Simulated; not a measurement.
## Run report: LaHg$_{2}$, density-of-states calculation

- system: LaHg$_{2}$ (P6/mmm, 3 atoms in the cell)
- method: DFT PBEsol+U by linear response, scalar-relativistic, plane waves, PAW, no spin polarisation

It belongs to a series of runs on one base structure; here: U by linear-response. Figures and captions count atoms from 1; the log counts them from 0 in places.

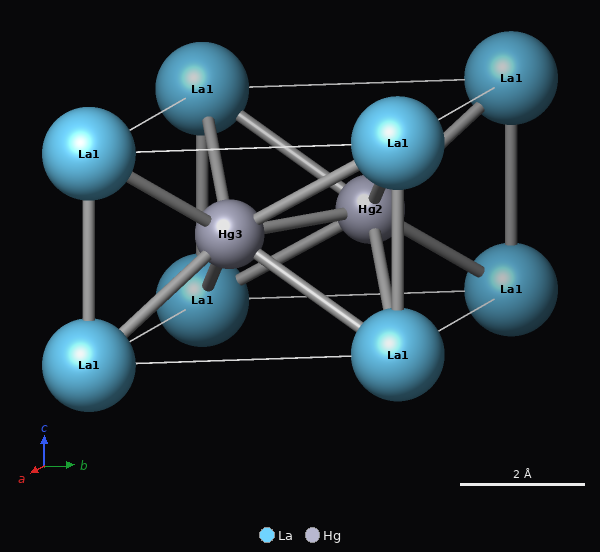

Fig. 1: The structure (ball-and-stick view of the cell of the calculation, seen slightly off an axis; atoms are numbered from 1 in the order of the input).

## Input file
```yaml
crystal:
  lattice:
    - [5.0517408586, 0.0, 0.0]
    - [-2.5258704293, 4.3749359169, 0.0]
    - [0.0, 0.0, 3.5061558709]
  atoms:
    - { symbol: La, position: [0.0, 0.0, 0.0] }
    - { symbol: Hg, position: [0.3333333333, 0.6666666667, 0.5] }
    - { symbol: Hg, position: [0.6666666667, 0.3333333333, 0.5] }
basis:
  ecutwfc: 420
  ecutrho_ratio: 4
kpoints:
  mp_grid: { grid: [6, 6, 8] }
hamiltonian:
  xc: pbesol
  hubbard:
    sites: [{ species: La, l: f, u_eff: linear-response }]
    lr: { qmesh: [2, 2, 2] }
scf:
  occupations: { method: gaussian, width: 0.05 }
output:
  forces: true
  stress: true
  eigenvalues: true
  populations: true
  hubbard: { sites: [{ species: La, l: f }] }
  dos: { projected: true, de: 0.02 }
  write_density: true
  write_potential: true
  elf: true
  volumetric_format: npy
```

Machine: 4 threads of Arm Neoverse V1, 24 GiB of memory available, shared host.

Run as:
```bash
dft run input.yaml --threads 4 --pin off --max-ram 6144MiB --backend cpu --events-out ev --progress --plain --runs-dir out
```

## Output
```
Warning: output.stress: scf.convergence.dr2_threshold = 1e-7 eV (the SCF's general default) is looser than the 3e-10 eV advised for a printed stress (1e-10 eV for each atom of the cell: 3). What an SCF threshold leaves in a stress goes as its square root, and in the free energy as the threshold itself, and one threshold admits the most on a small cell: of the crystals measured, under no hybrid functional and no lock of the moments, on runs that ended without the residual-converged pass, on stresses that held no estimate of that error, the worst erred by over 100 MPa in a component at 1e-7 eV an atom and by under 5 at 1e-10. Set scf.convergence.dr2_threshold to 3e-10 eV or tighter. The threshold is an SCF's pass mark: one that does not reach it within its budget of iterations ends unconverged, or closes short of it on a stop that the run arms, and scf.convergence.dr2_threshold's page says what that costs each kind of run
La: projections on atomic orbitals take those of the free atom [Kr 4d10] 4f0 5s2 5p6 5d1 6s2, of charge +0.00 (hamiltonian.pseudopotentials.projection_atoms); the dataset's partial waves leave at most 1.9e-5 of an orbital's norm unspanned inside its sphere
Hg: projections on atomic orbitals take those of the free atom [Kr 4d10 4f14] 5s2 5p6 5d10 6s2, of charge +0.00 (hamiltonian.pseudopotentials.projection_atoms); the dataset's partial waves leave at most 1.0e-4 of an orbital's norm unspanned inside its sphere
Engine: dft, aarch64-unknown-linux-gnu
Pseudopotentials: kind: paw
Pseudopotential: La, paw, valence charge 11, recommended cutoff 420 eV (normal), La.paw
Pseudopotential: Hg, paw, valence charge 20, recommended cutoff 420 eV (normal), Hg.paw
Functional definition: PBEsol
  exchange = pbesol_x
  correlation = pbesol_c
davidson cushion auto → on  (block headroom 5 < Hubbard manifold empty extent 7; pin scf.eigensolver.cushion to override)
LR-U cycle 1: input U_eff = [0.000] eV
Crystal: 3 atoms, lattice volume = 77.490 Å³
Basis set: ecut = 420 eV, 1529 PW (Γ), exchange–correlation on 72×72×48 points (8 copies of the dense FFT grid, shifted against one another)
Bands: 31, of which v1, the nominal top of the filled ones, is band 26 counted from 1 (25 counted from 0)
Symmetry: 24 space group operations
Space group: P6/mmm (ITA 191), of the structure as read, at distance tolerance 4.3e-5 Å
k-points: 35 of 288
Non-local potential: La, projectors of the file, l = 0: 3, l = 1: 2, l = 2: 2, l = 3: 3
Non-local potential: Hg, projectors of the file, l = 0: 3, l = 1: 2, l = 2: 2, l = 3: 1
PAW form: soft (Blöchl's): semilocal exchange-correlation on the pseudo side does not see the compensation charge
PAW frozen core: La, regenerated for the run's functional, and the local potential with it (the file was generated under x = pbe(κ = 0.804, μ = 0.2195149727645171), c = pbe(β = 0.06672455060314922))
PAW frozen core: Hg, regenerated for the run's functional, and the local potential with it (the file was generated under x = pbe(κ = 0.804, μ = 0.2195149727645171), c = pbe(β = 0.06672455060314922))
PAW one-centre angular grid: La, 590 points (default); XC on 64 Gauss nodes
PAW one-centre angular grid: Hg, 590 points (default); XC on 64 Gauss nodes
Initial density: superposition of atomic densities (chi_scale 0.1, normalization cell, long waves kept (reshape's long-wave potential 0.00 eV rms))
Initial wavefunctions: pseudopotential atomic-orbital guess
Functional: x = pbesol(κ = 0.804, μ = 0.12345679012345678), c = pbesol(β = 0.046)
iter 1 solved again at ethr=8.26e-2 eV; its pass at ethr=1.00e-1 eV (dr2=4.21e1 eV) is discarded
SCF iter   1: F=—  HF=-33504.514096 eV  |F-HF|=—  |Δ(HF+E_count)|=         —  Δρ=1.51e-1  dr2=4.14e1  ethr=8.26e-2  ⟨swp⟩=2.0  Hψ=5335  notcnv=0
preconditioner: auto → Kerker (q_TF=auto, 2.545 Å⁻¹)  [metal: Δε(μ)=0.030 eV  Ē_g=6.133 eV  σ=0.050 eV  W_gap=0.32  n_scr=26 (ndim 8)  ℏωp=24.2 eV  f_vac=0.000  D(μ)=11.29/eV (n_scr^D=154)]
iter 2 solved again at ethr=4.82e-3 eV; its pass at ethr=8.11e-2 eV (dr2=2.46e0 eV) is discarded
SCF iter   2: F=—  HF=-33500.066253 eV  |F-HF|=—  |Δ(HF+E_count)|=    4.45e0  Δρ=5.27e-2  dr2=2.43e0  ethr=4.82e-3  ⟨swp⟩=3.1  Hψ=5178  notcnv=0  defer=3
SCF iter   3: F=—  HF=-33499.442043 eV  |F-HF|=—  |Δ(HF+E_count)|=   6.24e-1  Δρ=3.27e-2  dr2=9.87e-1  ethr=4.77e-3  ⟨swp⟩=3.6  Hψ=2585  notcnv=0  defer=4
SCF iter   4: F=—  HF=-33499.057258 eV  |F-HF|=—  |Δ(HF+E_count)|=   3.85e-1  Δρ=6.23e-3  dr2=3.81e-2  ethr=1.93e-3  ⟨swp⟩=4.4  Hψ=3025  notcnv=0  defer=1
SCF iter   5: F=—  HF=-33499.056412 eV  |F-HF|=—  |Δ(HF+E_count)|=   8.46e-4  Δρ=2.87e-3  dr2=7.14e-3  ethr=7.47e-5  ⟨swp⟩=3.5  Hψ=2666  notcnv=0  defer=1
SCF iter   6: F=—  HF=-33499.055250 eV  |F-HF|=—  |Δ(HF+E_count)|=   1.16e-3  Δρ=6.12e-4  dr2=2.90e-4  ethr=1.40e-5  ⟨swp⟩=3.7  Hψ=2814  notcnv=0
SCF iter   7: F=—  HF=-33499.055238 eV  |F-HF|=—  |Δ(HF+E_count)|=   1.17e-5  Δρ=1.98e-4  dr2=4.10e-5  ethr=5.68e-7  ⟨swp⟩=3.5  Hψ=2921  notcnv=0
SCF iter   8: F=—  HF=-33499.055233 eV  |F-HF|=—  |Δ(HF+E_count)|=   5.59e-6  Δρ=4.44e-5  dr2=1.73e-6  ethr=8.05e-8  ⟨swp⟩=3.0  Hψ=2319  notcnv=0
SCF iter   9: F=—  HF=-33499.055233 eV  |F-HF|=—  |Δ(HF+E_count)|=   1.13e-8  Δρ=1.38e-5  dr2=1.63e-7  ethr=3.39e-9  ⟨swp⟩=4.1  Hψ=2679  notcnv=0
SCF iter  10: F=—  HF=-33499.055233 eV  |F-HF|=—  |Δ(HF+E_count)|=   2.71e-8  Δρ=4.24e-6  dr2=1.68e-8  ethr=3.20e-10  ⟨swp⟩=3.4  Hψ=2504  notcnv=0
SCF iter  11: F=—  HF=-33499.055233 eV  |F-HF|=—  |Δ(HF+E_count)|=   3.86e-9  Δρ=6.54e-7  dr2=5.34e-10  ethr=3.29e-11  ⟨swp⟩=3.9  Hψ=2548  notcnv=0
SCF iter  12: F=—  HF=-33499.055233 eV  |F-HF|=—  |Δ(HF+E_count)|=  1.46e-11  Δρ=1.29e-7  dr2=1.05e-11  ethr=1.88e-12 (applied; sched 1.05e-12)  ⟨swp⟩=3.5  Hψ=2734  notcnv=0
SCF iter  13: F=-33499.055233 eV  HF=-33499.055233 eV  |F-HF|=0.00e0  |Δ(HF+E_count)|=  2.18e-11  Δρ=1.95e-8  dr2=2.48e-13  ethr=1.45e-12 (applied; sched 1.00e-12)  ⟨swp⟩=2.0  Hψ=2232  notcnv=0
SCF 1 converged in 13 iterations: F = -33499.055233 eV  dr2 = 2.48e-13
  greatest PAW one-centre occupation: 1.000 electrons in one spin orbital (limit 2), on the Hg atom at site 2 (counted from 0), in its partial waves of l = 0
LR-U reference ψ shed before the perturbed-orbit SCFs — 0.02 GiB of wavefunction and exchange-operator storage released
NSCF: frozen V_eff on 35 k-points
NSCF: frozen V_eff on 130 k-points
DFPT response loops at q = (0, -0.5, 0) (fractional): preconditioner auto → Kerker (q_TF=auto, 2.545 Å⁻¹) (partly filled bands, converged f_vac=0.000); β = 1.00, the filter's whole step (`scf.mixing.beta` (0.50) is not read by the response loops under this deck's `scf.mixing.preconditioner`; to damp them name `kerker` or `kerker_dos`, under which they read `scf.mixing.beta`, and type it under 1.00, their step now; both keys bind the ground state too); Broyden in place of MSR1
NSCF: frozen V_eff on 130 k-points
DFPT response loops at q = (0, -0.5, -0.5) (fractional): mixed as the last ones told, above
NSCF: frozen V_eff on 35 k-points
DFPT response loops at q = (0, 0, 0) (fractional): mixed as the last ones told, above
NSCF: frozen V_eff on 70 k-points
DFPT response loops at q = (0, 0, -0.5) (fractional): mixed as the last ones told, above
LR-U cycle 1: largest |computed − input| of the U and V asked for = 3.1478 eV
LR-U result after 1 cycle(s), on the 2×2×2 q mesh at shift [0, 0, 0]:
  orbit [0]: n₀ = 0.2218, χ₀ = -0.1610 eV⁻¹, χ = -0.1068 eV⁻¹, U = 3.148 eV (written back: yes)
  q = [0.0000, 0.0000, 0.0000], weight 0.1250: sites [0] shifted on 35 pairs of k-points with 31 bands, 6 passes, the loops' stops and last bands leave some 2.8e-5 eV⁻¹ in χ
  q = [0.0000, 0.0000, -0.5000], weight 0.1250: sites [0] shifted on 35 pairs of k-points with 31 bands, 6 passes, the loops' stops and last bands leave some 2.7e-5 eV⁻¹ in χ
  q = [0.0000, -0.5000, 0.0000], weight 0.3750: sites [0] shifted on 65 pairs of k-points with 31 bands, 6 passes, the loops' stops and last bands leave some 2.9e-5 eV⁻¹ in χ
  q = [0.0000, -0.5000, -0.5000], weight 0.3750: sites [0] shifted on 65 pairs of k-points with 31 bands, 4 passes, the loops' stops and last bands leave some 3.8e-5 eV⁻¹ in χ
SCF iter   1: F=—  HF=-33503.354418 eV  |F-HF|=—  |Δ(HF+E_count)|=         —  Δρ=1.02e-1  dr2=1.96e1  ethr=3.10e-3  ⟨swp⟩=4.0  Hψ=3481  notcnv=0
preconditioner: auto → Resta (q_TF=auto, 2.545 Å⁻¹)  ε∞=11.5  [insulator: Δε(μ)=0.091 eV  Ē_g=7.490 eV  σ=0.050 eV  W_gap=0.73  n_scr=26 (ndim 8)  ℏωp=24.2 eV  f_vac=0.000  D(μ)=1.25/eV (n_scr^D=6)  ε∞_Penn≈11.5]
SCF iter   2: F=—  HF=-33499.314278 eV  |F-HF|=—  |Δ(HF+E_count)|=    4.04e0  Δρ=2.93e-2  dr2=1.83e0  ethr=3.10e-3  ⟨swp⟩=3.3  Hψ=2527  notcnv=0  defer=38
SCF iter   3: F=—  HF=-33498.852592 eV  |F-HF|=—  |Δ(HF+E_count)|=   4.62e-1  Δρ=1.17e-2  dr2=2.04e-1  ethr=3.10e-3  ⟨swp⟩=3.1  Hψ=1678  notcnv=0  defer=36
SCF iter   4: F=—  HF=-33498.815464 eV  |F-HF|=—  |Δ(HF+E_count)|=   3.71e-2  Δρ=4.77e-3  dr2=3.22e-2  ethr=4.00e-4  ⟨swp⟩=3.8  Hψ=2082  notcnv=0  defer=35
SCF iter   5: F=—  HF=-33498.810808 eV  |F-HF|=—  |Δ(HF+E_count)|=   4.66e-3  Δρ=1.55e-3  dr2=5.25e-3  ethr=6.32e-5  ⟨swp⟩=3.0  Hψ=1758  notcnv=0  defer=33
SCF iter   6: F=—  HF=-33498.810148 eV  |F-HF|=—  |Δ(HF+E_count)|=   6.61e-4  Δρ=7.21e-4  dr2=1.33e-3  ethr=1.03e-5  ⟨swp⟩=1.2  Hψ=1130  notcnv=0  defer=33
SCF iter   7: F=—  HF=-33498.809926 eV  |F-HF|=—  |Δ(HF+E_count)|=   2.21e-4  Δρ=1.79e-4  dr2=8.73e-5  ethr=2.60e-6  ⟨swp⟩=1.9  Hψ=1508  notcnv=0  defer=33
SCF iter   8: F=—  HF=-33498.809909 eV  |F-HF|=—  |Δ(HF+E_count)|=   1.72e-5  Δρ=1.96e-5  dr2=6.46e-7  ethr=1.71e-7  ⟨swp⟩=2.0  Hψ=1775  notcnv=0  defer=33
SCF iter   9: F=-33498.809909 eV  HF=-33498.809909 eV  |F-HF|=2.24e-9  |Δ(HF+E_count)|=   1.62e-7  Δρ=3.31e-6  dr2=9.11e-9  ethr=1.96e-10  ⟨swp⟩=15.8  Hψ=9800  notcnv=0
SCF 2 converged in 9 iterations: F = -33498.809909 eV  dr2 = 9.11e-9
  Residual-converged pass: ⟨swp⟩=1.1  Hψ=1230  notcnv=0  max |occ|·‖R‖ = 6.9e-9 eV (tolerance 1.0e-8 eV)  dr2=9.11e-9  dr2_onsite=1.64e-10  max |Δocc| = 2.1e-10
SCF converged after 9 iterations
Free energy (F): -33498.809909 eV
Harris-Foulkes:  -33498.809909 eV  (|F-HF|=2.24e-9)
Internal energy: -33498.805363 eV  (E = F + TS)
E sigma→0 (E₀):  -33498.807636 eV
Entropy (-TS):   -0.004546 eV (-1.515 meV/atom)
Fermi energy:    14.721623 eV
--- Per-component energies (eV) ---
  E_band       = -810.807810
  E_kinetic    = 1400.924139
  E_local      = -5995.422781  (includes V_loc(G=0)·N_el)
  E_nonlocal   = 243.038465
  E_hartree    = 2581.004517
  E_xc         = -578.872311
  E_vxc        = -674.114709  (∫ρ·V_xc dr)
  E_hubbard    = 0.170307  (on-site DFT+U / exact-exchange correction)
  E_vhub       = 0.168906  (the Hubbard potential's part of the band-sum identity)
  E_paw        = -24926.124120  (= ΣΔE_a)
  E_vpaw       = -947.410855  (= ΣTr[D̂ρ^β])
  E_aug_tail   = 0.001809  (compensation charges beyond the density's cutoff)
  E_ewald      = -6224.352199
  E_core_change = 0.826812  (= ΣΔE_core)
  E_smearing   = -0.004546  (= −TS)
  E_closure    = 0.000000  (closes the sum)
  Σ components = -33498.809909   (vs F -33498.809909, Δ=0.00e0)
--- Forces (eV/Å), atoms counted from 1 ---
  atom   1  La     0.00000000     0.00000000     0.00000000
  atom   2  Hg     0.00000000    -0.00000000     0.00000000
  atom   3  Hg     0.00000000     0.00000000     0.00000000
  max |Σ_I F_I| component: 9.25e-18 eV/Å
--- Stress (GPa, compression-positive) ---
       -1.059200       0.000000       0.000000
        0.000000      -1.059200       0.000000
        0.000000       0.000000      -0.953835
  P = ⅓ Tr σ = -1.0241 GPa (-10.241 kbar)
--- Band table (eV; the first three rows and the last of 35) ---
  k-point 0: bands = ["-100.6897", "-100.6860", "-49.0796", "-49.0796", "-49.0433", "-49.0353", "-49.0324", "-49.0324", "-18.5732", "-2.2473", "-2.2473", "-1.5961", "6.2726", "6.8935", "7.1895", "7.1895", "7.3888", "7.3888", "7.4819", "7.6029", "7.6029", "7.9740", "7.9740", "13.4586", "13.4586", "14.0701", "14.2867", "17.2865", "17.2865", "17.5800", "17.6043"]
  k-point 1: bands = ["-100.6896", "-100.6861", "-49.0795", "-49.0795", "-49.0441", "-49.0360", "-49.0323", "-49.0323", "-18.5534", "-2.2218", "-2.2218", "-1.8146", "6.4000", "7.1107", "7.1792", "7.1792", "7.3209", "7.3209", "7.5595", "7.5595", "7.6098", "7.9609", "7.9609", "13.7385", "13.7385", "14.2022", "14.7469", "17.0184", "17.0184", "17.3228", "17.6089"]
  k-point 2: bands = ["-100.6894", "-100.6863", "-49.0792", "-49.0792", "-49.0460", "-49.0378", "-49.0322", "-49.0322", "-18.5051", "-2.3000", "-2.1589", "-2.1589", "6.6145", "7.0734", "7.0734", "7.2531", "7.2531", "7.4569", "7.4569", "7.8271", "7.9245", "7.9245", "7.9313", "14.5045", "14.5045", "14.6352", "14.9695", "16.1861", "16.1861", "16.7134", "17.6004"]
  k-point 34: bands = ["-100.6878", "-100.6878", "-49.0832", "-49.0556", "-49.0556", "-49.0447", "-49.0447", "-49.0279", "-18.4343", "-2.8644", "-2.1156", "-2.1156", "6.6312", "6.7745", "6.9025", "6.9025", "7.4121", "7.4121", "7.9225", "8.1158", "8.1158", "8.5430", "10.4299", "10.4299", "14.0969", "14.0969", "15.3006", "17.1141", "17.1141", "17.3812", "17.5224"]
Occupation matrices written to [file]
--- Löwdin populations: 3 sites ---
  site symbol       q [e]
     0     La     11.8077
     1     Hg     19.1998
     2     Hg     19.1998
  spilling = 0.015545 (of n_electrons = 51.000000)
--- Occupation matrices: 1 shell (run DFT+U table (all-electron-ortho-atomic); ε = 5.47e-4) ---
  La0 f_4F: site group D6h (6/mmm)
  La0 f_4F -      Tr n = 0.0545  λ = 0.006 0.006 0.007 0.008 0.008 0.010 0.010  [z3 1.00 A2u(1.00) | y(3x2-y2) 1.00 B2u(1.00) | x(x2-3y2) 1.00 B1u(1.00) | 2× xz2 0.50 E1u(1.00) | 2× z(x2-y2) 0.50 E2u(1.00)]
  Tr n, λ and their labels are of the run-group-symmetrised matrices; stabiliser: 48 of 48 elements of G0×{1,Θ} (closed), max defect 1.8e-17 at τ = 1.2e-4
```

## File populations.tsv
```
# site	symbol	l	j	q
# orbitals = lowdin
# n_electrons = 51.000000
# spilling = 0.015545
# projection_atom_La: [Kr 4d10] 4f0 5s2 5p6 5d1 6s2
# projection_atom_Hg: [Kr 4d10 4f14] 5s2 5p6 5d10 6s2
0	La	0_5S	-	1.962189
0	La	0_6S	-	0.899653
0	La	1_5P	-	5.964607
0	La	2_5D	-	2.865930
0	La	3_4F	-	0.115287
1	Hg	0_5S	-	1.981716
1	Hg	0_6S	-	1.344080
1	Hg	1_5P	-	5.993851
1	Hg	2_5D	-	9.880112
2	Hg	0_5S	-	1.981716
2	Hg	0_6S	-	1.344080
2	Hg	1_5P	-	5.993851
2	Hg	2_5D	-	9.880112
```

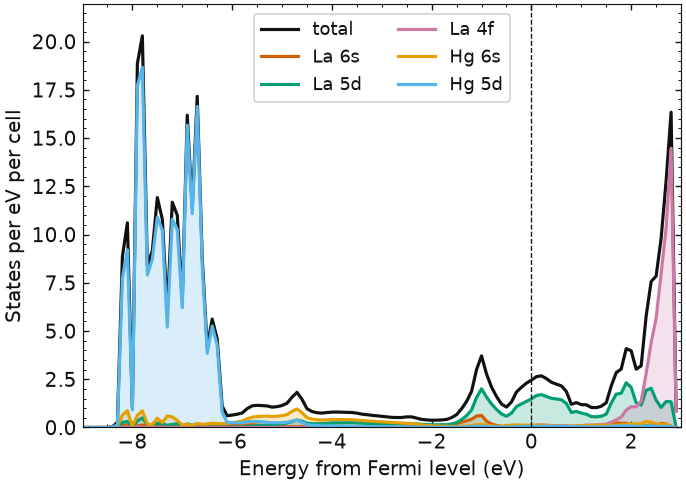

Fig. 2: Density of states (projected on Löwdin-orthogonalised atomic shells), with energies from the Fermi level. There are states at the Fermi level: a metal at this level of theory.

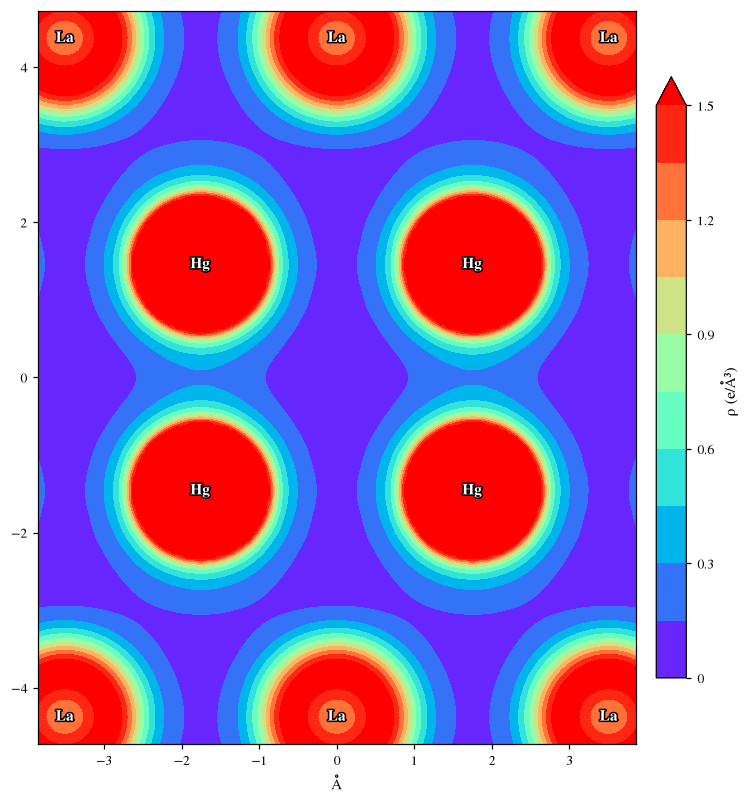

Fig. 3: Valence pseudo-density on the (110) plane of the conventional cell. The section cuts through La and Hg sites. Hg–Hg (2.92 Å): ρ is about 0.28 e/Å³ halfway. La–Hg (3.40 Å): ρ at the midpoint is about 0.13 e/Å³. La–La (3.51 Å): ρ is about 0.12 e/Å³ halfway. Away from the nuclei the density in this plane falls to 0.06 e/Å³ at its lowest. In a PAW calculation such maps are meaningful between the atoms, not at the nuclei.

## Key numbers

- outcome: converged
- space group (tolerance 0.01 Å): P6/mmm (191)
- electrons treated: 51
- free energy: −33498.8099 eV
- Fermi energy: 14.722 eV
- gap on the k-point mesh: none (metallic)
- pressure: −1.02 GPa
- largest force (length of the vector): under 0.001 eV/Å
- wall time: 37 s (CPU time 2.3 min)
- peak memory: 0.67 GiB

## Remarks

The program warns: the SCF threshold is looser than advised for the printed stress. Spin–orbit coupling is left out, which matters for Hg.
